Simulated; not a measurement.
## Run report: Si2NH4F, geometry relaxation (part 1 of 2)

Si2NH4F, computed with PBE0/def2-SVP, RKS.

Figures and captions count atoms from 1; the log counts them from 0 in places.

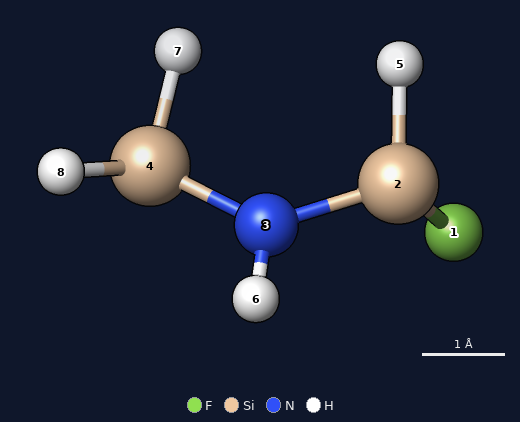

Fig. 1: The starting structure (ball-and-stick view, seen at a tilt; atoms are numbered from 1 in the order of the input). Bond lengths as drawn: F–Si 1.60 Å, H–N 1.01 Å, H–Si 1.48 to 1.49 Å and N–Si 1.71 to 1.74 Å.

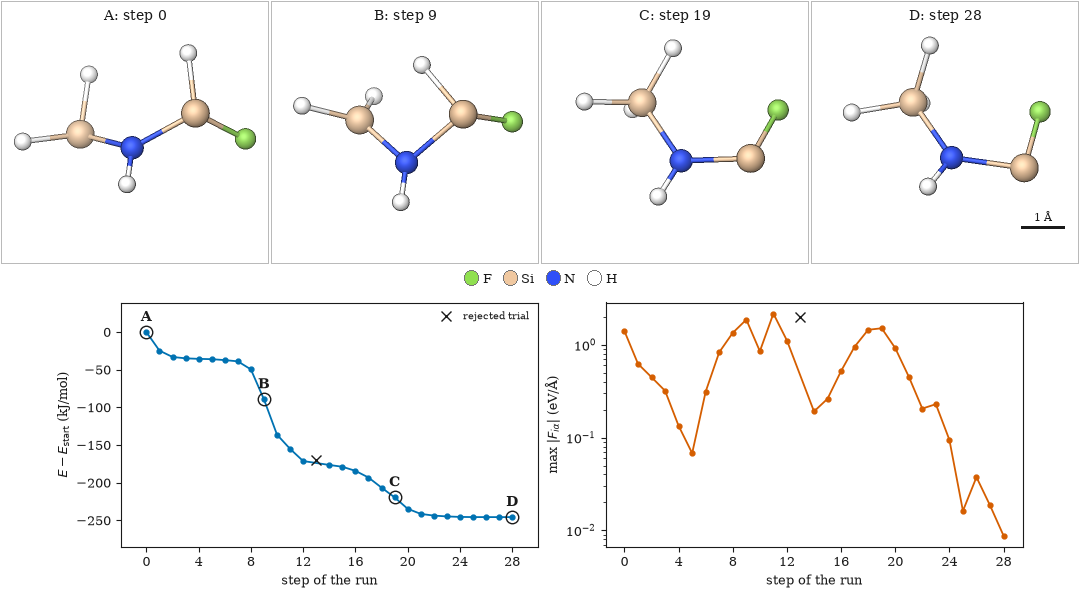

Fig. 2: Frames of the relaxation (ball-and-stick view, seen at a tilt) above the curves, on which the letters mark them (the first geometry is step 0 here and step 1 in the log).

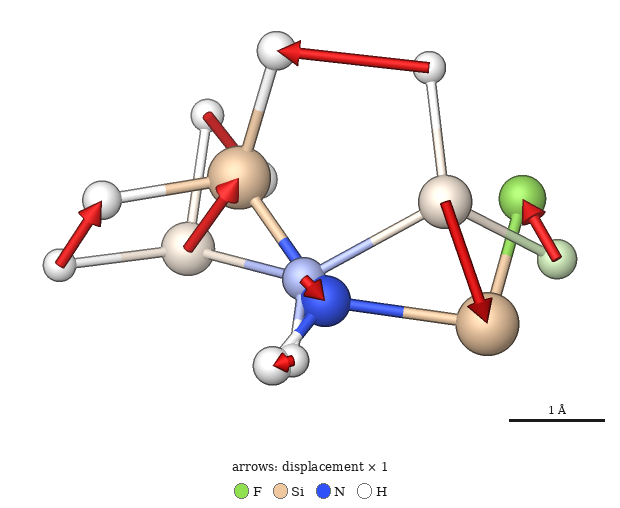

Fig. 3: Start (faint) and end (solid) with the displacements as red arrows, at true length (ball-and-stick view, seen at a tilt). The two geometries are laid on each other by the best rigid fit. H5 moves most after the best rigid fit: 1.62 Å. Largest moves by element: H 1.62 Å, Si 1.37 Å, F 0.76 Å, N 0.34 Å. Among the contacts that change: Si2–H5 1.477 → 3.643 Å, Si4–H5 3.339 → 1.490 Å, F1–Si2 1.600 → 1.653 Å, N3–Si4 1.736 → 1.771 Å. New bonds form: Si4–H5 (3.34 → 1.49 Å). Bonds break: Si2–H5 (1.48 → 3.64 Å). Among the angles that change: F1–Si2–N3 112.4° → 96.4°, N3–Si4–H7 106.6° → 111.4°, N3–Si4–H8 109.5° → 106.7°. The energy falls by 245.5 kJ/mol in 28 geometry steps. Largest force component: 1.4 eV/Å at the start, 0.0088 eV/Å at the end. The line search rejected the trial step at point 13 (counted from 0) and went back. (Atoms are counted from 1 in the order of the input.)

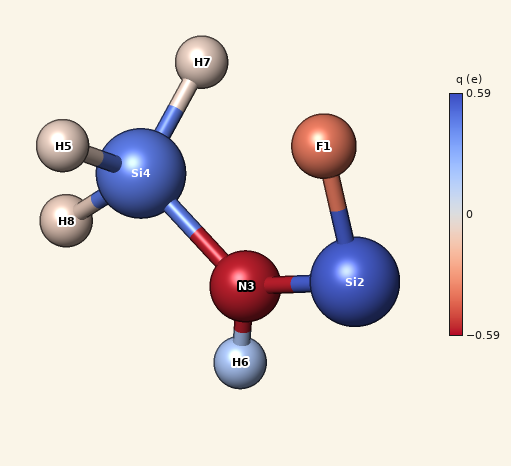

Fig. 4: Mulliken charges, as the colour of each atom (ball-and-stick view, seen at a tilt; atoms are numbered from 1 in the order of the input). By element: F −0.38, Si +0.46 to +0.54, N −0.56 and H −0.09 to +0.18 e.

The input that produced these results follows, with the program's output.

**Input**
```yaml
crystal:
  periodic: [false, false, false]
  atoms:
    - {symbol: F, position_ang: [-1.778200, 1.208900, -1.181800]}
    - {symbol: Si, position_ang: [-0.288000, 1.123600, -0.604900]}
    - {symbol: N, position_ang: [0.241500, -0.491400, -0.403000]}
    - {symbol: Si, position_ang: [0.023600, -1.533600, 0.967900]}
    - {symbol: H, position_ang: [-0.302800, 1.779800, 0.718800]}
    - {symbol: H, position_ang: [0.600400, -0.942200, -1.234500]}
    - {symbol: H, position_ang: [-0.246300, -0.650000, 2.136200]}
    - {symbol: H, position_ang: [1.261800, -2.340700, 1.182700]}
basis:
  gaussian:
    orbitals: def2-SVP
magnetization:
  spin_polarized: false
hamiltonian:
  xc: {name: PBE0}
relax: {}
```

Command:
```bash
dft run run.yaml --threads 1 --pin off --max-ram 3480MiB --events-out events.jsonl --progress --plain --runs-dir runs
```

**Log**
```
The last accepted step is kept in runs//last_step.txt (removed where the run ends without a failure and the disk answers)
Functional definition: PBE0
  name "PBE0"
  parameter a = 0.25
  parameter kappa = 0.804
  parameter beta = 0.06672455060314922
  exchange = (1 - a)*pbe_x(kappa = kappa, mu = beta*pi^2/3) + a*exact_x
  correlation = pbe_c(beta = beta)
862 factors; integrals over basis functions are off by at most 3.5e-4 eV
mean field evaluation 1: about -20001.6812 eV, gradient 5.4e1 eV
mean field evaluation 2: about -19986.4534 eV, gradient 9.2e1 eV
mean field evaluation 4: about -20006.6215 eV, gradient 1.2e1 eV
mean field evaluation 8: about -20007.2498 eV, gradient 2.0e-1 eV
mean field evaluation 16: about -20007.2499 eV, gradient 2.4e-5 eV
mean field -20007.24988673 eV, -735.2528719361 hartree, gradient 2.4e-5 eV, S^2 0.000000; 0 other end points of the search recorded, 0 dependent functions left out
the calculation of the forces begins
reference -20007.24991301 eV, -735.2528729022 hartree; 24, 24 occupied and 60, 60 virtual orbitals, 862 factors
relax step   1: F+E_penalty+E_count = -20007.24988673 eV  Δ(F+E_penalty+E_count) = +0.000e0 eV  max|allowed force component| = 1.404e0 eV/Å  Δτ_max = 0.0000 Å  (26 SCF iters, accepted)
these checks for a lower state are left out or cut short: starts, cluster_reference, orbital_swaps, neighbouring_geometries, increment
862 factors; integrals over basis functions are off by at most 3.3e-4 eV
mean field -20007.50449617 eV, -735.2622286606 hartree, gradient 1.7e-5 eV, S^2 0.000000; 0 other end points of the search recorded, 0 dependent functions left out
[... from here on the field's lines of each further geometry are left out, up to the last ...]
relax step   2: F+E_penalty+E_count = -20007.50449617 eV  Δ(F+E_penalty+E_count) = -2.546e-1 eV  max|allowed force component| = 6.243e-1 eV/Å  Δτ_max = 0.1951 Å  (30 SCF iters, accepted)
relax step   3: F+E_penalty+E_count = -20007.59193975 eV  Δ(F+E_penalty+E_count) = -8.744e-2 eV  max|allowed force component| = 4.478e-1 eV/Å  Δτ_max = 0.1995 Å  (29 SCF iters, accepted)
relax step   4: F+E_penalty+E_count = -20007.61041980 eV  Δ(F+E_penalty+E_count) = -1.848e-2 eV  max|allowed force component| = 3.194e-1 eV/Å  Δτ_max = 0.0523 Å  (26 SCF iters, accepted)
relax step   5: F+E_penalty+E_count = -20007.61787511 eV  Δ(F+E_penalty+E_count) = -7.455e-3 eV  max|allowed force component| = 1.337e-1 eV/Å  Δτ_max = 0.0492 Å  (27 SCF iters, accepted)
relax step   6: F+E_penalty+E_count = -20007.62228107 eV  Δ(F+E_penalty+E_count) = -4.406e-3 eV  max|allowed force component| = 6.783e-2 eV/Å  Δτ_max = 0.0488 Å  (26 SCF iters, accepted)
relax step   7: F+E_penalty+E_count = -20007.63502102 eV  Δ(F+E_penalty+E_count) = -1.274e-2 eV  max|allowed force component| = 3.141e-1 eV/Å  Δτ_max = 0.1951 Å  (31 SCF iters, accepted)
relax step   8: F+E_penalty+E_count = -20007.65203120 eV  Δ(F+E_penalty+E_count) = -1.701e-2 eV  max|allowed force component| = 8.334e-1 eV/Å  Δτ_max = 0.1909 Å  (31 SCF iters, accepted)
relax step   9: F+E_penalty+E_count = -20007.76287898 eV  Δ(F+E_penalty+E_count) = -1.108e-1 eV  max|allowed force component| = 1.350e0 eV/Å  Δτ_max = 0.1941 Å  (31 SCF iters, accepted)
relax step  10: F+E_penalty+E_count = -20008.17504933 eV  Δ(F+E_penalty+E_count) = -4.122e-1 eV  max|allowed force component| = 1.872e0 eV/Å  Δτ_max = 0.1947 Å  (30 SCF iters, accepted)
relax step  11: F+E_penalty+E_count = -20008.66046944 eV  Δ(F+E_penalty+E_count) = -4.854e-1 eV  max|allowed force component| = 8.542e-1 eV/Å  Δτ_max = 0.1948 Å  (30 SCF iters, accepted)
relax step  12: F+E_penalty+E_count = -20008.85588677 eV  Δ(F+E_penalty+E_count) = -1.954e-1 eV  max|allowed force component| = 2.175e0 eV/Å  Δτ_max = 0.1949 Å  (29 SCF iters, accepted)
relax step  13: F+E_penalty+E_count = -20009.02330477 eV  Δ(F+E_penalty+E_count) = -1.674e-1 eV  max|allowed force component| = 1.115e0 eV/Å  Δτ_max = 0.1979 Å  (30 SCF iters, accepted)
relax step  14: F+E_penalty+E_count = -20009.00699556 eV  Δ(F+E_penalty+E_count) = +1.631e-2 eV  max|allowed force component| = 2.014e0 eV/Å  Δτ_max = 0.1134 Å  (29 SCF iters, rejected (line search))
relax step  15: F+E_penalty+E_count = -20009.07693126 eV  Δ(F+E_penalty+E_count) = -5.363e-2 eV  max|allowed force component| = 1.914e-1 eV/Å  Δτ_max = 0.0560 Å  (28 SCF iters, accepted)
relax step  16: F+E_penalty+E_count = -20009.10196693 eV  Δ(F+E_penalty+E_count) = -2.504e-2 eV  max|allowed force component| = 2.625e-1 eV/Å  Δτ_max = 0.0826 Å  (30 SCF iters, accepted)
relax step  17: F+E_penalty+E_count = -20009.15792279 eV  Δ(F+E_penalty+E_count) = -5.596e-2 eV  max|allowed force component| = 5.226e-1 eV/Å  Δτ_max = 0.1463 Å  (29 SCF iters, accepted)
relax step  18: F+E_penalty+E_count = -20009.24973255 eV  Δ(F+E_penalty+E_count) = -9.181e-2 eV  max|allowed force component| = 9.568e-1 eV/Å  Δτ_max = 0.1949 Å  (30 SCF iters, accepted)
relax step  19: F+E_penalty+E_count = -20009.38878856 eV  Δ(F+E_penalty+E_count) = -1.391e-1 eV  max|allowed force component| = 1.454e0 eV/Å  Δτ_max = 0.1952 Å  (31 SCF iters, accepted)
relax step  20: F+E_penalty+E_count = -20009.52262842 eV  Δ(F+E_penalty+E_count) = -1.338e-1 eV  max|allowed force component| = 1.511e0 eV/Å  Δτ_max = 0.1949 Å  (31 SCF iters, accepted)
relax step  21: F+E_penalty+E_count = -20009.67953698 eV  Δ(F+E_penalty+E_count) = -1.569e-1 eV  max|allowed force component| = 9.229e-1 eV/Å  Δτ_max = 0.1942 Å  (32 SCF iters, accepted)
relax step  22: F+E_penalty+E_count = -20009.75018951 eV  Δ(F+E_penalty+E_count) = -7.065e-2 eV  max|allowed force component| = 4.543e-1 eV/Å  Δτ_max = 0.2000 Å  (31 SCF iters, accepted)
relax step  23: F+E_penalty+E_count = -20009.77353248 eV  Δ(F+E_penalty+E_count) = -2.334e-2 eV  max|allowed force component| = 2.056e-1 eV/Å  Δτ_max = 0.2000 Å  (28 SCF iters, accepted)
relax step  24: F+E_penalty+E_count = -20009.78492420 eV  Δ(F+E_penalty+E_count) = -1.139e-2 eV  max|allowed force component| = 2.293e-1 eV/Å  Δτ_max = 0.1544 Å  (26 SCF iters, accepted)
relax step  25: F+E_penalty+E_count = -20009.79182445 eV  Δ(F+E_penalty+E_count) = -6.900e-3 eV  max|allowed force component| = 9.461e-2 eV/Å  Δτ_max = 0.0367 Å  (27 SCF iters, accepted)
relax step  26: F+E_penalty+E_count = -20009.79407570 eV  Δ(F+E_penalty+E_count) = -2.251e-3 eV  max|allowed force component| = 1.620e-2 eV/Å  Δτ_max = 0.0378 Å  (26 SCF iters, accepted)
relax step  27: F+E_penalty+E_count = -20009.79427049 eV  Δ(F+E_penalty+E_count) = -1.948e-4 eV  max|allowed force component| = 3.742e-2 eV/Å  Δτ_max = 0.0233 Å  (27 SCF iters, accepted)
relax step  28: F+E_penalty+E_count = -20009.79450480 eV  Δ(F+E_penalty+E_count) = -2.343e-4 eV  max|allowed force component| = 1.858e-2 eV/Å  Δτ_max = 0.0273 Å  (27 SCF iters, accepted)
the calculation of the forces begins
reference -20009.79456336 eV, -735.3463870777 hartree; 24, 24 occupied and 60, 60 virtual orbitals, 862 factors
relax step  29: F+E_penalty+E_count = -20009.79453674 eV  Δ(F+E_penalty+E_count) = -3.194e-5 eV  max|allowed force component| = 8.764e-3 eV/Å  Δτ_max = 0.0042 Å  (22 SCF iters, accepted)
862 factors; integrals over basis functions are off by at most 7.4e-4 eV
mean field evaluation 224: about -20009.7945 eV, gradient 4.5e-5 eV
mean field -20009.79453674 eV, -735.3463860992 hartree, gradient 9.8e-6 eV, S^2 0.000000; 1 other end points of the search recorded, 0 dependent functions left out
the calculation of the forces begins
reference -20009.79456336 eV, -735.3463870777 hartree; 24, 24 occupied and 60, 60 virtual orbitals, 862 factors
Total energy: -20009.79456336 eV, -735.3463870777 hartree
Atom 0 at    -1.472680     1.445513    -0.449179 Å, force    -0.000502    -0.001946    -0.006045 eV/Å
Atom 1 at    -0.741248     0.649742    -1.700177 Å, force    -0.005191     0.008764     0.003497 eV/Å
Atom 2 at     0.163559    -0.448932    -0.725325 Å, force     0.004335    -0.006543     0.004670 eV/Å
Atom 3 at     0.182765    -0.555251     1.042245 Å, force     0.005138     0.003125    -0.001964 eV/Å
Atom 4 at     0.673471     0.711017     1.656291 Å, force    -0.003524     0.001099     0.002342 eV/Å
Atom 5 at     0.755845    -1.114001    -1.218874 Å, force     0.000467    -0.003142    -0.002136 eV/Å
Atom 6 at    -1.170253    -0.870705     1.581830 Å, force     0.000605     0.001290     0.001008 eV/Å
Atom 7 at     1.120542    -1.662982     1.394589 Å, force    -0.001329    -0.002647    -0.001373 eV/Å
Dipole moment:     0.281515    -0.324317    -0.091313 e Å
```

**Trajectory as extended XYZ (Å, eV, eV/Å), 29 frames, from step=1 to step=29**
```
8
Properties=species:S:1:pos:R:3:forces:R:3 step=1 energy=-20007.24989
F    -1.7782    1.2089   -1.1818   -0.9732  -0.0212  -0.5678
Si   -0.2880    1.1236   -0.6049    1.4045   0.6451   0.2328
N     0.2415   -0.4914   -0.4030   -0.4096  -0.3745  -0.4591
Si    0.0236   -1.5336    0.9679    0.3329  -0.0814   0.1511
H    -0.3028    1.7798    0.7188   -0.2196   0.0621   0.5423
H     0.6004   -0.9422   -1.2345   -0.1893  -0.2416  -0.2732
H    -0.2463   -0.6500    2.1362   -0.2131   0.1445   0.1686
H     1.2618   -2.3407    1.1827    0.2673  -0.1329   0.2053
8
Properties=species:S:1:pos:R:3:forces:R:3 step=2 energy=-20007.50450
F    -1.6846    1.3368   -1.2955   -0.2778   0.0243  -0.2154
Si   -0.2423    1.1376   -0.5750    0.4880   0.4785   0.1165
N     0.1445   -0.5435   -0.4530   -0.0364  -0.6243   0.3828
Si    0.1150   -1.5304    0.9990   -0.0001   0.2681  -0.3049
H    -0.3788    1.6932    0.8190   -0.0814  -0.2132   0.1099
H     0.4505   -1.0064   -1.3055   -0.1852  -0.0584  -0.0300
H    -0.2810   -0.6387    2.1438    0.0132  -0.0294  -0.1079
H     1.3888   -2.2943    1.2487    0.0797   0.1544   0.0491
8
Properties=species:S:1:pos:R:3:forces:R:3 step=3 energy=-20007.59194
F    -1.5780    1.4394   -1.3602    0.2715  -0.0002   0.0734
Si   -0.1770    1.1406   -0.5497   -0.4009   0.0750   0.2140
N     0.0775   -0.5885   -0.4710    0.1256  -0.4478   0.0751
Si    0.1273   -1.5357    0.9988    0.2547   0.3829  -0.1719
H    -0.4331    1.5242    0.9101    0.0997  -0.1176  -0.2225
H     0.2993   -1.0735   -1.3428   -0.0865   0.1045   0.1628
H    -0.2958   -0.6149    2.1078   -0.0710  -0.0456  -0.0417
H     1.4917   -2.1372    1.2885   -0.1930   0.0488  -0.0891
8
Properties=species:S:1:pos:R:3:forces:R:3 step=4 energy=-20007.61042
F    -1.5426    1.4694   -1.3813    0.1203  -0.0322   0.0999
Si   -0.1756    1.1309   -0.5358   -0.1812   0.1521  -0.0131
N     0.0590   -0.6022   -0.4702    0.1112  -0.3194   0.0856
Si    0.1594   -1.5077    1.0093   -0.0234   0.1807  -0.1329
H    -0.4357    1.4739    0.9241    0.0454  -0.0671  -0.0781
H     0.2601   -1.0926   -1.3412   -0.0173   0.0696   0.0849
H    -0.3339   -0.6078    2.1064    0.0592  -0.0679  -0.0442
H     1.5213   -2.1095    1.2701   -0.1142   0.0842  -0.0021
8
Properties=species:S:1:pos:R:3:forces:R:3 step=5 energy=-20007.61787
F    -1.5524    1.4678   -1.3570    0.0236  -0.0200   0.0476
Si   -0.1736    1.1279   -0.5385   -0.0258   0.0822  -0.0382
N     0.0697   -0.6067   -0.4791   -0.0073  -0.1337  -0.0458
Si    0.1529   -1.4921    1.0020   -0.0137   0.0943   0.0083
H    -0.4072    1.4339    0.9278    0.0087   0.0026   0.0231
H     0.2631   -1.0991   -1.3479    0.0112   0.0190   0.0108
H    -0.3505   -0.5988    2.0961    0.0118  -0.0442  -0.0339
H     1.5100   -2.0785    1.2780   -0.0085  -0.0001   0.0281
8
Properties=species:S:1:pos:R:3:forces:R:3 step=6 energy=-20007.62228
F    -1.5725    1.4656   -1.3202   -0.0252  -0.0113   0.0204
Si   -0.1697    1.1254   -0.5465    0.0450   0.0430  -0.0332
N     0.0734   -0.6138   -0.4943   -0.0341  -0.0466  -0.0678
Si    0.1527   -1.4767    0.9940   -0.0101   0.0520   0.0451
H    -0.3647    1.4101    0.9296   -0.0042   0.0198   0.0471
H     0.2711   -1.1070   -1.3601    0.0144  -0.0079  -0.0239
H    -0.3836   -0.5980    2.0797   -0.0140  -0.0245  -0.0156
H     1.5053   -2.0512    1.2992    0.0282  -0.0245   0.0279
```

A run of the calculation behind this (8 atoms in its input) took 98 s of wall time on one thread of Arm Neoverse V1. The host was shared with other jobs. The program was a development build.
